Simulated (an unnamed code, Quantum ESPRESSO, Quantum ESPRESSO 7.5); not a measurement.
# From contact to tunnelling: a Si chain with one bond drawn out

Aim: how the conductance falls as the barrier grows, for a Si chain with one bond drawn out.

Method: plane-wave DFT, PBE, GBRV ultrasoft pseudopotentials (cross-check by the unnamed code with PAW datasets), in Quantum ESPRESSO 7.5.

## 1. The starting structure

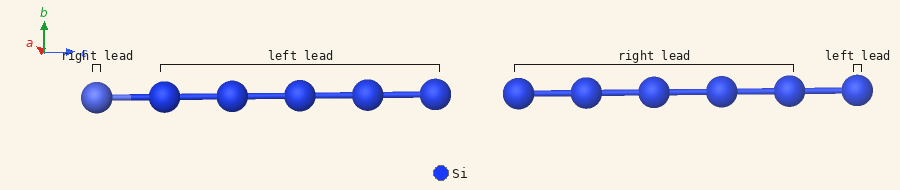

The cell as given, from the side, with the c axis across the page (silicon blue). Some periodic images of atoms are drawn too.

The cell holds 10 atoms: 10 Si. Its edges and angles: a = 7.500 Å, b = 7.500 Å, c = 22.500 Å, α = 90.0°, β = 90.0°, γ = 90.0°. Regions: left lead, 5 atoms (5 Si); right lead, 5 atoms (5 Si). Vacuum lies along a and b. The structure is stacked along c, and the current runs across the ab planes.

## 2. Self-consistent run, 0.5 Å

One periodic cell holds a stretch of lead, the junction and more lead; the atoms stay as built.

File j0.scf.in:

```
&control
  prefix = 'j0.scf'
  outdir = './out'
  pseudo_dir = './pseudo'
  calculation = 'scf'
  tprnfor = .true.
/
&system
  ibrav = 0
  nat = 10
  ntyp = 1
  ecutwfc = 34
  ecutrho = 170
  occupations = 'smearing'
  smearing = 'mv'
  degauss = 0.01
/
&electrons
  conv_thr = 1e-07
  mixing_beta = 0.25
  electron_maxstep = 120
  mixing_mode = 'local-TF'
/
ATOMIC_SPECIES
  Si  28.0850  si_pbe_v1.uspp.F.UPF
CELL_PARAMETERS angstrom
  7.50000000000000 0.00000000000000 0.00000000000000
  0.00000000000000 7.50000000000000 0.00000000000000
  0.00000000000000 0.00000000000000 22.50000000000000
ATOMIC_POSITIONS crystal
  Si  0.500000000000 0.500000000000 0.000000000000
  Si  0.500000000000 0.500000000000 0.097777777778
  Si  0.500000000000 0.500000000000 0.195555555556
  Si  0.500000000000 0.500000000000 0.293333333333
  Si  0.500000000000 0.500000000000 0.391111111111
  Si  0.500000000000 0.500000000000 0.511111111111
  Si  0.500000000000 0.500000000000 0.608888888889
  Si  0.500000000000 0.500000000000 0.706666666667
  Si  0.500000000000 0.500000000000 0.804444444444
  Si  0.500000000000 0.500000000000 0.902222222222
K_POINTS automatic
  1 1 3 0 0 0
```

Run with:

```
OMP_NUM_THREADS=1 mpirun -n 4 pw.x -nk 1 -in j0.scf.in > j0.scf.out
```

Log:

```text
Program PWSCF v.7.5 starts
[citation notice left out]

     Parallel version (MPI & OpenMP), running on       4 processor cores
     Number of MPI processes:                 4
     Threads/MPI process:                     1

     MPI processes distributed on     1 nodes
[...]
Current dimensions of program PWSCF are:
     Max number of different atomic species (ntypx) = 10
     Max number of k-points (npk) =  40000
     Max angular momentum in pseudopotentials (lmaxx) =  4
     Message from routine setup:
     using ibrav=0 with symmetry is DISCOURAGED, use correct ibrav instead

     R & G space division:  proc/nbgrp/npool/nimage =       4
     Subspace diagonalization in iterative solution of the eigenvalue problem:
     a serial algorithm will be used

     Parallelization info
     --------------------
     sticks:   dense  smooth     PW     G-vecs:    dense   smooth      PW
     Min         677     544    138                79837    57180    7328
     Max         678     545    139                79854    57191    7337
     Sum        2709    2177    553               319373   228741   29327

     Using Slab Decomposition

     bravais-lattice index     =            0
     lattice parameter (alat)  =      14.1729  a.u.
     unit-cell volume          =    8540.8608 (a.u.)^3
     number of atoms/cell      =           10
     number of atomic types    =            1
     number of electrons       =        40.00
     number of Kohn-Sham states=           24
     kinetic-energy cutoff     =      34.0000  Ry
     charge density cutoff     =     170.0000  Ry
     scf convergence threshold =      1.0E-07
     mixing beta               =       0.2500
     number of iterations used =            8  local-TF  mixing
     Exchange-correlation= SLA  PW   PBE  PBE
                           (   1   4   3   4   0   0   0)

     celldm(1)=  14.172946  celldm(2)=   0.000000  celldm(3)=   0.000000
     celldm(4)=   0.000000  celldm(5)=   0.000000  celldm(6)=   0.000000

     crystal axes: (cart. coord. in units of alat)
               a(1) = (   1.000000   0.000000   0.000000 )
               a(2) = (   0.000000   1.000000   0.000000 )
               a(3) = (   0.000000   0.000000   3.000000 )

     reciprocal axes: (cart. coord. in units 2 pi/alat)
               b(1) = (  1.000000  0.000000  0.000000 )
               b(2) = (  0.000000  1.000000  0.000000 )
               b(3) = (  0.000000  0.000000  0.333333 )

     PseudoPot. # 1 for Si read from file:
     ./pseudo/si_pbe_v1.uspp.F.UPF
     Pseudo is Ultrasoft + core correction, Zval =  4.0
     Generated by new atomic code, or converted to UPF format
     Using radial grid of  899 points,  6 beta functions with:
                l(1) =   0
                l(2) =   0
                l(3) =   1
                l(4) =   1
                l(5) =   2
                l(6) =   2
     Q(r) pseudized with  8 coefficients,  rinner =    0.900   0.900   0.900
                                                       0.900   0.900

     atomic species   valence    mass     pseudopotential
     Si                4.00    28.08500     Si( 1.00)

      8 Sym. Ops. (no inversion) found

   Cartesian axes

     site n.     atom                  positions (alat units)
         1        Si     tau(   1) = (   0.5000000   0.5000000   0.0000000  )
         2        Si     tau(   2) = (   0.5000000   0.5000000   0.2933333  )
         3        Si     tau(   3) = (   0.5000000   0.5000000   0.5866667  )
         4        Si     tau(   4) = (   0.5000000   0.5000000   0.8800000  )
         5        Si     tau(   5) = (   0.5000000   0.5000000   1.1733333  )
         6        Si     tau(   6) = (   0.5000000   0.5000000   1.5333333  )
         7        Si     tau(   7) = (   0.5000000   0.5000000   1.8266667  )
         8        Si     tau(   8) = (   0.5000000   0.5000000   2.1200000  )
         9        Si     tau(   9) = (   0.5000000   0.5000000   2.4133333  )
        10        Si     tau(  10) = (   0.5000000   0.5000000   2.7066667  )

     number of k points=     2  Marzari-Vanderbilt smearing, width (Ry)=  0.0100
                       cart. coord. in units 2pi/alat
        k(    1) = (   0.0000000   0.0000000   0.0000000), wk =   0.6666667
        k(    2) = (   0.0000000   0.0000000   0.1111111), wk =   1.3333333

     Dense  grid:   319373 G-vectors     FFT dimensions: (  60,  60, 180)

     Smooth grid:   228741 G-vectors     FFT dimensions: (  54,  54, 160)

     Estimated max dynamical RAM per process >     334.09 MB

     Estimated total dynamical RAM >       1.31 GB

     Initial potential from superposition of free atoms

     starting charge      39.9933, renormalised to      40.0000

     negative rho (up, down):  1.898E-05 0.000E+00
     Starting wfcs are   40 randomized atomic wfcs

     total cpu time spent up to now is        1.1 secs

     per-process dynamical memory:    71.6 Mb

     Self-consistent Calculation

     iteration #  1     ecut=    34.00 Ry     beta= 0.25
     Davidson diagonalization with overlap
     ethr =  1.00E-02,  avg # of iterations =  2.0

     Threshold (ethr) on eigenvalues was too large:
     Diagonalizing with lowered threshold

     Davidson diagonalization with overlap
     ethr =  8.75E-04,  avg # of iterations =  1.0

     negative rho (up, down):  3.736E-07 0.000E+00

     total cpu time spent up to now is        4.1 secs

     total energy              =     -94.51410608 Ry
     estimated scf accuracy    <       0.38045058 Ry

     iteration #  2     ecut=    34.00 Ry     beta= 0.25
[...]
negative rho (up, down):  6.089E-08 0.000E+00

[...]
total energy              =     -94.40531348 Ry
     estimated scf accuracy    <       0.26351949 Ry

     iteration #  3     ecut=    34.00 Ry     beta= 0.25
[...]
total energy              =     -94.44761255 Ry
     estimated scf accuracy    <       0.08576304 Ry

     iteration #  4     ecut=    34.00 Ry     beta= 0.25
[...]
total energy              =     -94.44424533 Ry
     estimated scf accuracy    <       0.04036745 Ry

     iteration #  5     ecut=    34.00 Ry     beta= 0.25
[...]
total energy              =     -94.43962273 Ry
     estimated scf accuracy    <       0.01443951 Ry

     iteration #  6     ecut=    34.00 Ry     beta= 0.25
[...]
total energy              =     -94.44124770 Ry
     estimated scf accuracy    <       0.00313544 Ry

     iteration #  7     ecut=    34.00 Ry     beta= 0.25
[...]
negative rho (up, down):  6.806E-06 0.000E+00

[...]
total energy              =     -94.44078077 Ry
     estimated scf accuracy    <       0.00494731 Ry

     iteration #  8     ecut=    34.00 Ry     beta= 0.25
[...]
negative rho (up, down):  4.326E-06 0.000E+00

[...]
total energy              =     -94.44115244 Ry
     estimated scf accuracy    <       0.00049344 Ry

     iteration #  9     ecut=    34.00 Ry     beta= 0.25
[...]
negative rho (up, down):  3.358E-06 0.000E+00

[...]
total energy              =     -94.44111788 Ry
     estimated scf accuracy    <       0.00046912 Ry

     iteration # 10     ecut=    34.00 Ry     beta= 0.25
[...]
negative rho (up, down):  3.866E-06 0.000E+00

[...]
total energy              =     -94.44126690 Ry
     estimated scf accuracy    <       0.00025163 Ry

     iteration # 11     ecut=    34.00 Ry     beta= 0.25
[...]
negative rho (up, down):  7.524E-06 0.000E+00

[...]
total energy              =     -94.44130686 Ry
     estimated scf accuracy    <       0.00002720 Ry

     iteration # 12     ecut=    34.00 Ry     beta= 0.25
[...]
negative rho (up, down):  3.066E-05 0.000E+00

[...]
total energy              =     -94.44131617 Ry
     estimated scf accuracy    <       0.00000593 Ry

     iteration # 13     ecut=    34.00 Ry     beta= 0.25
[...]
negative rho (up, down):  6.250E-05 0.000E+00

[...]
total energy              =     -94.44131719 Ry
     estimated scf accuracy    <       0.00000126 Ry

     iteration # 14     ecut=    34.00 Ry     beta= 0.25
[...]
negative rho (up, down):  5.172E-05 0.000E+00

[...]
total energy              =     -94.44131755 Ry
     estimated scf accuracy    <       0.00000026 Ry

     iteration # 15     ecut=    34.00 Ry     beta= 0.25
[...]
negative rho (up, down):  4.367E-05 0.000E+00

[...]
End of self-consistent calculation

          k = 0.0000 0.0000 0.0000 ( 28495 PWs)   bands (ev):

   -12.6590 -12.4177 -12.1504 -11.5222 -11.2630 -10.2051  -9.8253  -8.3694
    -7.9547  -6.5307  -4.6580  -4.5966  -4.5966  -4.3618  -4.3618  -4.1693
    -4.1693  -3.5122  -3.5122  -3.3622  -3.3622  -2.8130  -2.3014  -2.2402

          k = 0.0000 0.0000 0.1111 ( 28591 PWs)   bands (ev):

   -12.6521 -12.4501 -12.0763 -11.6874 -11.0357 -10.4997  -9.4805  -8.7829
    -7.5236  -6.7907  -4.5850  -4.5850  -4.4161  -4.4161  -4.3734  -4.0581
    -4.0581  -3.7420  -3.7420  -3.4005  -3.0730  -3.0730  -2.5824  -2.5824

     the Fermi energy is    -3.3242 ev

!    total energy              =     -94.44131752 Ry
     estimated scf accuracy    <       0.00000009 Ry
     smearing contrib. (-TS)   =      -0.00032646 Ry
     internal energy E=F+TS    =     -94.44099106 Ry

     The total energy is F=E-TS. E is the sum of the following terms:
     one-electron contribution =     -83.57424185 Ry
     hartree contribution      =      46.53537388 Ry
     xc contribution           =     -41.12839328 Ry
     ewald contribution        =     -16.27372982 Ry

     convergence has been achieved in  15 iterations

     negative rho (up, down):  4.367E-05 0.000E+00

     Forces acting on atoms (cartesian axes, Ry/au):

     atom    1 type  1   force =     0.00000000    0.00000000    0.01287120
     atom    2 type  1   force =     0.00000000    0.00000000   -0.00285210
     atom    3 type  1   force =     0.00000000    0.00000000   -0.00484495
     atom    4 type  1   force =     0.00000000    0.00000000    0.00125430
     atom    5 type  1   force =     0.00000000    0.00000000    0.02886686
     atom    6 type  1   force =     0.00000000    0.00000000   -0.02886818
     atom    7 type  1   force =     0.00000000    0.00000000   -0.00127038
     atom    8 type  1   force =     0.00000000    0.00000000    0.00486958
     atom    9 type  1   force =     0.00000000    0.00000000    0.00283399
     atom   10 type  1   force =     0.00000000    0.00000000   -0.01286032

     Total force =     0.045434     Total SCF correction =     0.000250

[...]
=------------------------------------------------------------------------------=
   JOB DONE.
=------------------------------------------------------------------------------=
```

Run time: 30 s. Hardware: 4 MPI ranks of Arm Neoverse V1, shared host; peak memory 1.4 GiB; 2 min of CPU time.

This step gave:

| Property | Result |
| --- | --- |
| free energy | -1284.9396 eV |
| Fermi energy | -3.324 eV |

The run needed 15 iterations to bring the estimated error under 1e-07 Ry; the largest force on any atom, held or free, is 0.74 eV/Å.

(Continued in part 2 of 5.)

[Logs are printed without paths, hosts, clocks, repeated set-up lines and the standing remarks that a program may print on its own settings, such as how far it seeks lower states.]

[Hosts, paths, dates, database ids (printed as entryN), source tags and the programs' standing remarks are cut or masked in the printed files.]

[Maps of the electrostatic potential energy from the unnamed code leave out the sawtooth potential of an applied field or a dipole correction, so their vacuum need not be flat; planar profiles and work functions include it.]
